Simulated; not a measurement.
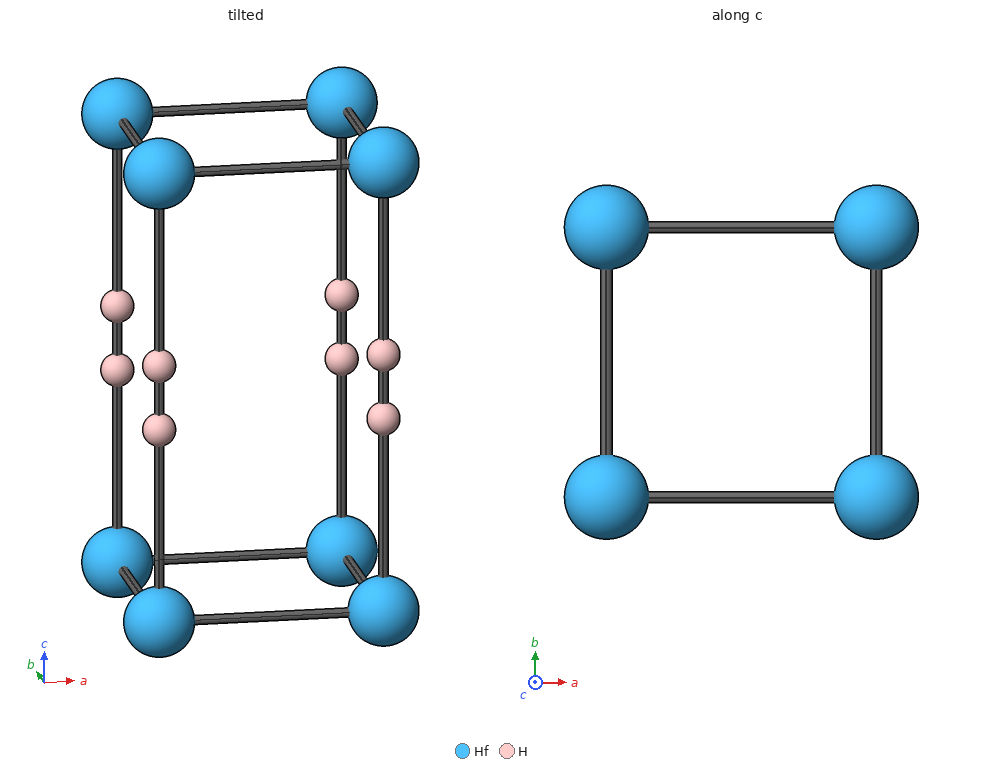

Crystal structure, ball-and-stick style, seen slightly off an axis and along the c axis. The lines enclose the conventional unit cell; boundary atoms appear with their images. Cell: a = 2.78 Å, b = 2.78 Å, c = 5.66 Å, α = 90.00°, β = 90.00°, γ = 90.00°.

Its origin is a random cell made by a generator, so it need not be a real form of the compound. Earlier steps of the study may have refined or changed the cell and positions. It was run through an electronic-structure code as a DFT input.

> Notes on the structure:

Formula: HfH₂. It is primitive tetragonal, space group P4/mmm (No. 123). It has 3 atoms to the cell (1 Hf, 2 H). The coordination, counted out to bonding distance, is Hf 6 and H 2.

Computed with DFT PBE, scalar-relativistic, plane waves, PAW. Settings: a plane-wave cutoff of 420 eV, k-points on a 16×16×8 grid, Gaussian smearing of 0.1 eV, no spin polarisation.

> What is the band gap, if any?

A metal: bands cross the Fermi level.

> List the Bader charges.

Hf +0.17 e; H -0.09 e.

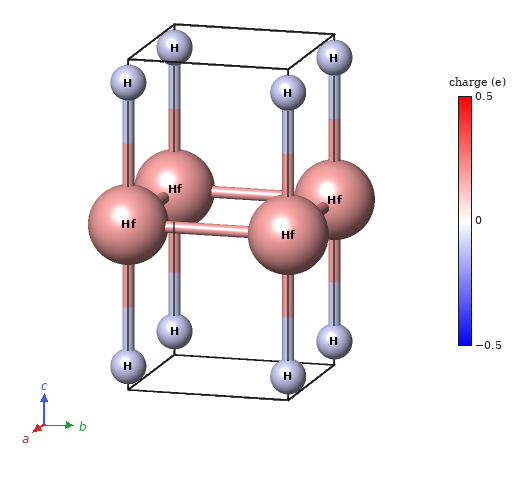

The atoms coloured by those charges. The run's cell of 3 atoms is drawn, so axes and origin can differ from the first picture.

> Is this an equilibrium geometry for the method given?

Yes. All forces vanish to within 0.01 eV/Å. The pressure is 0.0 GPa, close to zero.

The PBE single point behind this (3 atoms in its input) took 46 s on one thread of Intel Xeon Platinum 8259CL (Skylake/Cascade Lake), with a peak memory of 0.56 GiB. The command was `dft run input.yaml --threads 1 --pin off --max-ram 2560MiB --backend cpu --events-out ev --progress --plain --runs-dir out`. The host was shared, and the program was a development build.
